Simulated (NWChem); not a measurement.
**Run report: SiF3 (charge −1), single-point calculation**

SiF3, charge −1, SMILES F[Si-](F)F, computed with revPBE/6-311+G*, RKS, dispersion D3(BJ) (NWChem 7.3.0).

The geometry comes from this level: GFN2-xTB.

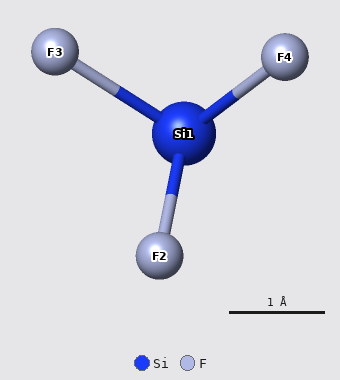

Figure 1. The structure (ball-and-stick view, seen at a tilt; atoms are numbered from 1 in the order of the input). Bond lengths as drawn: F–Si 1.70 Å.

### Key numbers

- outcome: converged
- total energy: −589.182657 hartree
- dispersion energy: −0.004515 hartree
- hardware: 1 thread of AMD EPYC (Zen 5), 16 GiB of memory available, shared host
- wall time: 2.4 s
- peak memory: 0.12 GiB

### Input
```
start f3si
memory stack 880 mb heap 220 mb global 1100 mb
charge -1

geometry units angstrom
  zmatrix
    Si
    F 1 1.693461
    F 1 1.695855 2 93.73622
    F 1 1.696936 2 93.64187 3 93.9837
  end
end

basis spherical bse
  * library 6-311+G*
end

dft
  xc revpbe cpbe96
  disp vdw 4
  grid fine
  direct
  mulliken
  print low
end

task dft energy
```

Run as:
```bash
nwchem f3si.nw > f3si.out
```

### The program's output
```
Northwest Computational Chemistry Package (NWChem) 7.3.0
             --------------------------------------------------------

           Job information
           ---------------

    nwchem branch   = 7.3.0
    use scalapack   = T
    input           = f3si.nw
    prefix          = f3si.
    data base       = ./f3si.db
    status          = startup
    nproc           =        1

           Memory information
           ------------------

    heap     =     28835838 doubles =      220.0 Mbytes
    stack    =    115343355 doubles =      880.0 Mbytes
    global   =    144179200 doubles =     1100.0 Mbytes (distinct from heap & stack)
    total    =    288358393 doubles =     2200.0 Mbytes
    verify   = yes
    hardfail = no

           Directory information
           ---------------------

  0 permanent = .
  0 scratch   = .

                                NWChem Input Module
                                -------------------

 Scaling coordinates for geometry "geometry" by  1.889725989
 (inverse scale =  0.529177249)

 C3  symmetry detected

                             Geometry "geometry" -> ""
                             -------------------------

 Output coordinates in angstroms (scale by  1.889725989 to convert to a.u.)

  No.       Tag          Charge          X              Y              Z
 ---- ---------------- ---------- -------------- -------------- --------------
    1 Si                  14.0000     0.00000000    -0.00000000    -0.60154178
    2 F                    9.0000     1.41048567     0.22487822     0.31191055
    3 F                    9.0000    -0.51049258    -1.33395554     0.31191055
    4 F                    9.0000    -0.89999309     1.10907731     0.31191055

      Atomic Mass
      -----------

      Si                27.976930
      F                 18.998400

 Effective nuclear repulsion energy (a.u.)     169.9612028304

            Nuclear Dipole moment (a.u.)
            ----------------------------
        X                 Y               Z
 ---------------- ---------------- ----------------
     0.0000000000     0.0000000000     0.0000000000

      Symmetry information
      --------------------

 Group name             C3
 Group number              5
 Group order               3
 No. of unique centers     2

      Symmetry unique atoms

     1    2

                                Z-matrix (user)
                                --------

 Units are Angstrom for bonds and degrees for angles

      Type          Name      I     J     K     L     M      Value
      ----------- --------  ----- ----- ----- ----- ----- ----------
    1 Stretch                  2     1                       1.69542
    2 Stretch                  3     1                       1.69542
    3 Bend                     3     1     2                93.70262
    4 Stretch                  4     1                       1.69542
    5 Bend                     4     1     2                93.70262
    6 Torsion                  4     1     2     3          93.95862

            XYZ format geometry
            -------------------
     4
 geometry
 Si                    0.00000000    -0.00000000    -0.60154178
 F                     1.41048567     0.22487822     0.31191055
 F                    -0.51049258    -1.33395554     0.31191055
 F                    -0.89999309     1.10907731     0.31191055

 ==============================================================================
                                internuclear distances
 ------------------------------------------------------------------------------
       center one      |      center two      | atomic units |  angstroms
 ------------------------------------------------------------------------------
    2 F                |   1 Si               |     3.20387  |     1.69542
    3 F                |   1 Si               |     3.20387  |     1.69542
    4 F                |   1 Si               |     3.20387  |     1.69542
 ------------------------------------------------------------------------------
                         number of included internuclear distances:          3
 ==============================================================================

 ==============================================================================
                                 internuclear angles
 ------------------------------------------------------------------------------
        center 1       |       center 2       |       center 3       |  degrees
 ------------------------------------------------------------------------------
    2 F                |   1 Si               |   3 F                |    93.70
    2 F                |   1 Si               |   4 F                |    93.70
    3 F                |   1 Si               |   4 F                |    93.70
 ------------------------------------------------------------------------------
                            number of included internuclear angles:          3
 ==============================================================================

 Summary of "ao basis" -> "" (spherical)
 ------------------------------------------------------------------------------
       Tag                 Description            Shells   Functions and Types
 ---------------- ------------------------------  ------  ---------------------
 *                          6-311+G*                  on all atoms

  pbe96 is a nonlocal functional; adding pw91lda local functional.

                                 NWChem DFT Module
                                 -----------------

                      Basis "ao basis" -> "ao basis" (spherical)
                      -----
  [basis functions not shown]

 Summary of "ao basis" -> "ao basis" (spherical)
 ------------------------------------------------------------------------------
       Tag                 Description            Shells   Functions and Types
 ---------------- ------------------------------  ------  ---------------------
 Si                         6-311+G*                14       30   7s6p1d
 F                          6-311+G*                10       22   5s4p1d

  Caching 1-el integrals
  Rotation of axis
   Time after variat. SCF:      0.1

     ---------------------------------------------
      Total Density - Mulliken Population Analysis
     ---------------------------------------------

    Atom       Charge   Shell Charges
 -----------   ------   -------------------------------------------------------
    1 Si  14    13.36   0.79  1.18  0.93  1.05  0.66  1.19  1.87  3.98  0.37  0.49  0.15  0.46  0.09  0.15
    2 F    9     9.55   1.07  0.92  1.12  1.06  2.44  0.93  2.02 -0.15  0.14  0.00
    3 F    9     9.55   1.07  0.92  1.12  1.06  2.44  0.93  2.02 -0.15  0.14  0.00
    4 F    9     9.55   1.07  0.92  1.12  1.06  2.44  0.93  2.02 -0.15  0.14  0.00
   Time prior to 1st pass:      0.1

           Memory utilization after 1st SCF pass:
           Heap Space remaining (MW):        0.00                  12
          Stack Space remaining (MW):      115.34           115342692

   convergence    iter        energy       DeltaE   RMS-Dens  Diis-err    time
 ---------------- ----- ----------------- --------- --------- ---------  ------
 d= 0,ls=0.0,diis     1   -589.0466363691 -7.59D+02  1.97D-02  3.58D+00     0.3
 d= 0,ls=0.0,diis     2   -589.0923611870 -4.57D-02  1.52D-02  1.15D+00     0.6
 d= 0,ls=0.0,diis     3   -589.1512476661 -5.89D-02  4.97D-03  3.93D-01     0.8
 d= 0,ls=0.0,diis     4   -589.1784867892 -2.72D-02  1.57D-03  5.56D-02     1.0
 d= 0,ls=0.0,diis     5   -589.1825986152 -4.11D-03  4.91D-04  4.62D-04     1.2
  Resetting Diis
 d= 0,ls=0.0,diis     6   -589.1826561539 -5.75D-05  5.02D-05  3.80D-06     1.4
 d= 0,ls=0.0,diis     7   -589.1826568754 -7.22D-07  1.32D-05  2.75D-07     1.6
 d= 0,ls=0.0,diis     8   -589.1826567980  7.74D-08  4.99D-06  1.33D-06     1.8

         Total DFT energy =     -589.182656798005
      One electron energy =    -1168.291486471615
           Coulomb energy =      461.590328116136
    Exchange-Corr. energy =      -52.438185898971
 Nuclear repulsion energy =      169.961202830393

    Dispersion correction =       -0.004515373948

 Numeric. integr. density =       41.999999182634

     Total iterative time =      1.7s

                  Occupations of the irreducible representations
                  ----------------------------------------------

                     irrep           alpha         beta
                     --------     --------     --------
                     a                 9.0          9.0
                     e+               12.0         12.0
                     e-                0.0          0.0

     ---------------------------------------------
      Total Density - Mulliken Population Analysis
     ---------------------------------------------

    Atom       Charge   Shell Charges
 -----------   ------   -------------------------------------------------------
    1 Si  14    13.78   0.79  1.18  0.96  1.03  0.91  0.97  1.97  3.90  0.55  0.77  0.11  0.31  0.07  0.28
    2 F    9     9.41   1.08  0.91  1.17  1.08  2.34  0.91  1.83 -0.11  0.18  0.00
    3 F    9     9.41   1.08  0.91  1.17  1.08  2.34  0.91  1.83 -0.11  0.18  0.00
    4 F    9     9.41   1.08  0.91  1.17  1.08  2.34  0.91  1.83 -0.11  0.18  0.00

     -------------------------------------------
      Total Density - Lowdin Population Analysis
     -------------------------------------------

    Atom       Charge   Shell Charges
 -----------   ------   -------------------------------------------------------
    1 Si  14    13.37   0.90  1.08  0.95  1.01  0.56  0.43  2.15  3.52  0.74  0.90  0.33  0.30  0.10  0.40
    2 F    9     9.54   1.03  0.96  1.19  1.00  2.31  0.72  1.70  0.18  0.46  0.00
    3 F    9     9.54   1.03  0.96  1.19  1.00  2.31  0.72  1.70  0.18  0.46  0.00
    4 F    9     9.54   1.03  0.96  1.19  1.00  2.31  0.72  1.70  0.18  0.46  0.00

 Task  times  cpu:        1.8s     wall:        1.8s
 Total times  cpu:        1.8s     wall:        1.8s
```
